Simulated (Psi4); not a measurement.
# HF/def2-SVP run of C2H3N3 (1H-1,2,4-triazole)

Aim: the energy change on altering one bond length of C2H3N3 (1H-1,2,4-triazole) at HF/def2-SVP, from 2 runs. 

The calculation is run with Psi4 1.11.

3 further runs of the same task are left out: 3 set aside as unsound or not needed.

**1. Starting point**

The species is C2H3N3 (8 atoms), meant as a singlet with charge 0. As SMILES, `c1nc[nH]n1`. The coordinates come from a PBE0-D4/def2-TZVP relaxation.

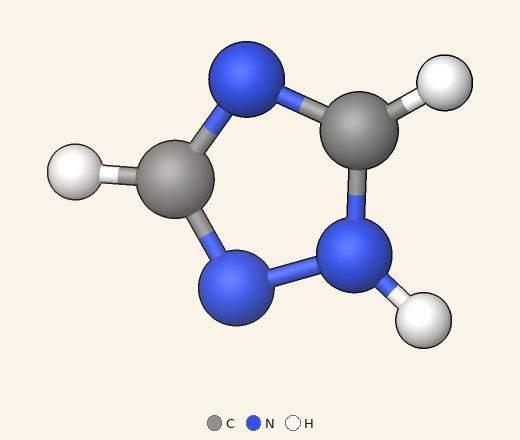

The structure, seen from a chosen angle (carbon grey, nitrogen blue, hydrogen white).

**2. A single-point energy at HF/def2-SVP**

Input file input.json:

```json
{
  "schema_name": "qcschema_input",
  "schema_version": 1,
  "molecule": {
    "schema_name": "qcschema_molecule",
    "schema_version": 2,
    "symbols": ["C", "N", "C", "N", "N", "H", "H", "H"],
    "geometry": [-1.00336898, 2.08438681, -0.3111623, 1.44734124, 1.80559552, 0.37618778, 1.70525106, -0.65923096, 0.48524387, -0.48832413, -1.77721183, -0.10926396, -2.25599284, -0.04038345, -0.62820166, -1.89014186, 3.90033803, -0.58573951, 3.39899369, -1.68675064, 0.97283101, -0.91375817, -3.62674348, -0.19991413],
    "molecular_charge": 0,
    "molecular_multiplicity": 1,
    "fix_symmetry": "c1",
    "fix_com": true,
    "fix_orientation": true
  },
  "driver": "energy",
  "model": {
    "method": "hf",
    "basis": "def2-SVP"
  },
  "keywords": {
    "puream": true,
    "e_convergence": 1e-09,
    "d_convergence": 1e-08,
    "scf_type": "pk",
    "scf_properties": ["QUADRUPOLE", "WIBERG_LOWDIN_INDICES", "DIPOLE"]
  }
}
```

Started as:

```sh
$ psi4 --qcschema input.json -n 1 --memory 2200MB
```

stdout, shortened:

```text
[...]
  Running in c1 symmetry.
[...]
  Nuclear repulsion =  166.512759371172876
[...]
  Multiplicity = 1
[...]
  Nalpha       = 18
  Nbeta        = 18
[...]
    Number of basis functions: 85
[...]
   @RHF iter   1:  -240.53623054880029   -1.24361e-01   4.43458e-03 DIIS/ADIIS
[...]
   @RHF iter  14:  -240.62008362242318   -3.06954e-12   6.42062e-09 DIIS
[...]
    Orbital Energies [Eh]
    ---------------------
    Doubly Occupied:
       1A    -15.657633     2A    -15.593783     3A    -15.556385
       4A    -11.323581     5A    -11.288339     6A     -1.418906
       7A     -1.194099     8A     -1.109935     9A     -0.865693
      10A     -0.834606    11A     -0.775824    12A     -0.646594
      13A     -0.646365    14A     -0.597830    15A     -0.504252
      16A     -0.452140    17A     -0.423737    18A     -0.379370
[...]
  @RHF Final Energy:  -240.62008362242318
   => Energetics <=
    Nuclear Repulsion Energy =            166.5127593711728764
    One-Electron Energy =                -655.7275420746107102
    Two-Electron Energy =                 248.5946990810146531
    Total Energy =                       -240.6200836224231807
[...]
 Multipole Moments:
 ------------------------------------------------------------------------------------
     Multipole            Electronic (a.u.)      Nuclear  (a.u.)        Total (a.u.)
 ------------------------------------------------------------------------------------
 L = 1.  Multiply by 2.5417464519 to convert [e a0] to [Debye]
 Dipole X            :          4.5545780           -4.2724440            0.2821341
 Dipole Y            :         -8.2206923            7.0537807           -1.1669116
 Dipole Z            :          1.3935146           -1.2972781            0.0962365
 Magnitude           :                                                    1.2043852
 L = 2.  Multiply by 1.3450342976 to convert [e a0^2] to [Debye ang]
 Quadrupole XX       :       -114.9916598           91.4078570          -23.5838028
 Quadrupole XY       :          0.8920952           -4.0789493           -3.1868540
[...]
```

The result, in JSON:

```text
{
 "driver": "energy",
 "model": {
  "method": "hf",
  "basis": "def2-SVP"
 },
 "success": true,
 "return_result": -240.62008362242318,
 "properties": {
  "calcinfo_nbasis": 85,
  "calcinfo_nmo": 85,
  "calcinfo_nalpha": 18,
  "calcinfo_nbeta": 18,
  "calcinfo_natom": 8,
  "nuclear_repulsion_energy": 166.51275937117288,
  "return_energy": -240.62008362242318,
  "scf_one_electron_energy": -655.7275420746107,
  "scf_two_electron_energy": 248.59469908101465,
  "scf_dipole_moment": [0.2821340543407391, -1.1669115754392774, 0.09623652660415138],
  "scf_total_energy": -240.62008362242318,
  "scf_iterations": 14
 }
}
```

Wall time 2.3 s (1 thread of Intel Xeon 6975P-C (Granite Rapids), shared host); peak memory 0.28 GiB.

**3. The distorted shape: energy and gradient at HF/def2-SVP**

Input file run.py:

```python
import psi4

psi4.set_memory(2200000000)
psi4.set_num_threads(1)
psi4.core.set_output_file('psi4.out', False)

molecule = psi4.geometry("""
0 1
C     -1.606468     1.755474    -0.474273
N     -0.309608     1.607944    -0.110543
C     -0.173128     0.303614    -0.052833
N     -1.333918    -0.287996    -0.367433
N     -2.269328     0.631094    -0.642043
H     -2.075728     2.716434    -0.619573
H      1.798670    -0.892590     0.514800
H     -1.559048    -1.266726    -0.415403
symmetry c1
""")

psi4.set_options({
    'basis': 'def2-SVP',
    'puream': True,
    'e_convergence': 1e-09,
    'd_convergence': 1e-08,
    'scf_type': 'pk',
})

energy_value, wavefunction = psi4.gradient('scf', molecule=molecule, return_wfn=True)
print('gradient / Eh bohr^-1')
print(energy_value.np.round(6))
print(f'energy = {wavefunction.energy():.10f} Eh')
for k, v in sorted(psi4.core.scalar_variables().items()):
    print(f'{k:45s} {v:18.10f}')
```

Started as:

```sh
$ python run.py
```

psi4.out, shortened:

```text
[...]
  Running in c1 symmetry.
[...]
  Nuclear repulsion =  162.975303606750941
[...]
  Multiplicity = 1
[...]
  Nalpha       = 18
  Nbeta        = 18
[...]
    Number of basis functions: 85
[...]
   @RHF iter   1:  -240.27225522622322   -2.25871e-01   4.69791e-03 ADIIS/DIIS
[...]
   @RHF iter  14:  -240.38688775850238   -2.67164e-12   8.32079e-09 DIIS
[...]
  @RHF Final Energy:  -240.38688775850238
   => Energetics <=
    Nuclear Repulsion Energy =            162.9753036067509413
    One-Electron Energy =                -648.2066209769700436
    Two-Electron Energy =                 244.8444296117167482
    Total Energy =                       -240.3868877585023824
[...]
 Multipole Moments:
 ------------------------------------------------------------------------------------
     Multipole            Electronic (a.u.)      Nuclear  (a.u.)        Total (a.u.)
 ------------------------------------------------------------------------------------
 L = 1.  Multiply by 2.5417464519 to convert [e a0] to [Debye]
 Dipole X            :         -1.3572083            1.4578676            0.1006593
 Dipole Y            :          0.6077392           -1.6193221           -1.0115829
 Dipole Z            :         -0.3874536            0.4307688            0.0433152
 Magnitude           :                                                    1.0175011
[...]
  -Total Gradient:
     Atom            X                  Y                   Z
    ------   -----------------  -----------------  -----------------
       1        0.011608823931     0.021132787197     0.002909605050
       2       -0.012069296679     0.042165343021    -0.003992891583
       3       -0.018217216665    -0.012746765010    -0.004890329137
       4       -0.012535253946     0.012681566141    -0.003683406948
       5       -0.025825081614    -0.020559130779    -0.006885525039
       6       -0.001672050589     0.000337680130    -0.000470439299
       7        0.063060153176    -0.036889168207     0.018132528572
       8       -0.004350077614    -0.006122312493    -0.001119541616
[...]
```

On the terminal:

```text
gradient / Eh bohr^-1
[[ 0.011609  0.021133  0.00291 ]
 [-0.012069  0.042165 -0.003993]
 [-0.018217 -0.012747 -0.00489 ]
 [-0.012535  0.012682 -0.003683]
 [-0.025825 -0.020559 -0.006886]
 [-0.001672  0.000338 -0.00047 ]
 [ 0.06306  -0.036889  0.018133]
 [-0.00435  -0.006122 -0.00112 ]]
energy = -240.3868877585 Eh
CURRENT ENERGY                                   -240.3868877585
CURRENT REFERENCE ENERGY                         -240.3868877585
DD SOLVATION ENERGY                                 0.0000000000
HF KINETIC ENERGY                                 239.0887451174
HF POTENTIAL ENERGY                              -479.4756328759
HF TOTAL ENERGY                                  -240.3868877585
HF VIRIAL RATIO                                     2.0054295431
NUCLEAR REPULSION ENERGY                          162.9753036068
ONE-ELECTRON ENERGY                              -648.2066209770
PCM POLARIZATION ENERGY                             0.0000000000
PE ENERGY                                           0.0000000000
SCF ITERATION ENERGY                             -240.3868877585
SCF ITERATIONS                                     14.0000000000
SCF TOTAL ENERGY                                 -240.3868877585
TWO-ELECTRON ENERGY                               244.8444296117
```

It took 3.9 s on 1 thread of Intel Xeon 6975P-C (Granite Rapids), shared host; peak memory 0.28 GiB.

**4. Summary of results**

Level: HF/def2-SVP.

| quantity | value |
| --- | --- |
| first shape: total energy | -240.62008 Eh |
| first shape: dipole moment | 3.06 D |
| first shape: HOMO energy | -10.32 eV |
| first shape: LUMO energy | 4.29 eV |
| first shape: HOMO–LUMO gap | 14.61 eV |
| distorted shape: total energy | -240.38689 Eh |
| distorted shape: dipole moment | 2.59 D |
| distorted shape: HOMO energy | -10.64 eV |
| distorted shape: LUMO energy | -1.11 eV |
| distorted shape: HOMO–LUMO gap | 9.52 eV |
| distorted shape: largest force on an atom | 3.871 eV/Å |
| energy change with the C3–H7 bond stretched from 1.080 to 2.375 Å | 6.346 eV |

In words: One bond (distorted shape) is far stretched, which a spin-restricted single reference describes badly; a broken-symmetry solution may lie lower. With the C3–H7 bond stretched from 1.080 to 2.375 Å the energy rises by 6.35 eV (146 kcal/mol). The first shape isn't relaxed at this level, so the change isn't measured from a minimum. A restricted reference can't describe the breaking bond well at this length.
